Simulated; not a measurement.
## Electronic structure of CH$_{3}$GaInN in real space

The calculation's input:

```
basis:
  gaussian: {orbitals: def2-TZVPD}
crystal:
  periodic: [false, false, false]
  atoms:
    - {symbol: C, position_ang: [0.748825, -0.185823, -0.279980]}
    - {symbol: Ga, position_ang: [-1.599850, -1.792338, 1.059014]}
    - {symbol: In, position_ang: [0.063784, -1.405395, -2.179547]}
    - {symbol: N, position_ang: [-0.597785, -0.368510, 0.215368]}
    - {symbol: H, position_ang: [1.068447, 0.864613, -0.334834]}
    - {symbol: H, position_ang: [1.484028, -0.772090, 0.293118]}
    - {symbol: H, position_ang: [-1.190569, 0.433974, -0.019879]}
total_charge: 0
hamiltonian: {xc: {name: PBE0}}
output: {forces: true, orbitals: {seedname: orbitals}}
```

Launched as:

```sh
dft run input.yaml --threads 1 --pin off --max-ram 2610MiB --events-out events.jsonl --progress --plain --runs-dir runs
```

Geometry: B3LYP-D3(BJ)/def2-SVP; core potentials replace the inner electrons of In.

Theory: isolated molecule in a Gaussian basis; Kohn-Sham density functional theory, functional PBE0.

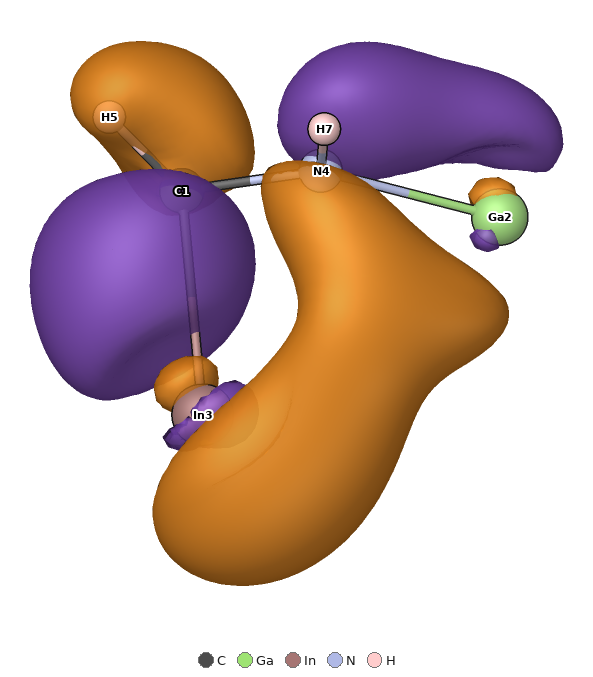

Figure 1. The HOMO at ±0.1 Å⁻³ᐟ² (orange and purple are the two phases), seen at a tilt.

Question: Where does this orbital lie, and at what energy?

Answer: By Hirshfeld shares it lies mainly on In3 (about 35 %), C1 (about 30 %), N4 (about 15 %) and Ga2 (about 15 %). Its energy is −4.76 eV.

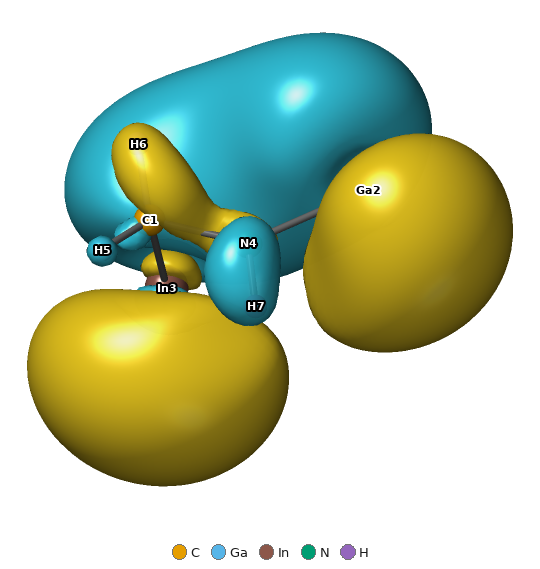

Figure 2. The LUMO at ±0.06 Å⁻³ᐟ² (yellow and cyan are the two phases), seen from one side.

Question: Where does this orbital lie, and at what energy?

Answer: It lies mainly on In3 (about 55 %) and Ga2 (about 35 %). Its energy is −1.79 eV.

The run behind this (7 atoms in its input) needed 15 s of wall time on one thread of Arm Neoverse V2. The host was shared, so the time is rough. The program was a development build.
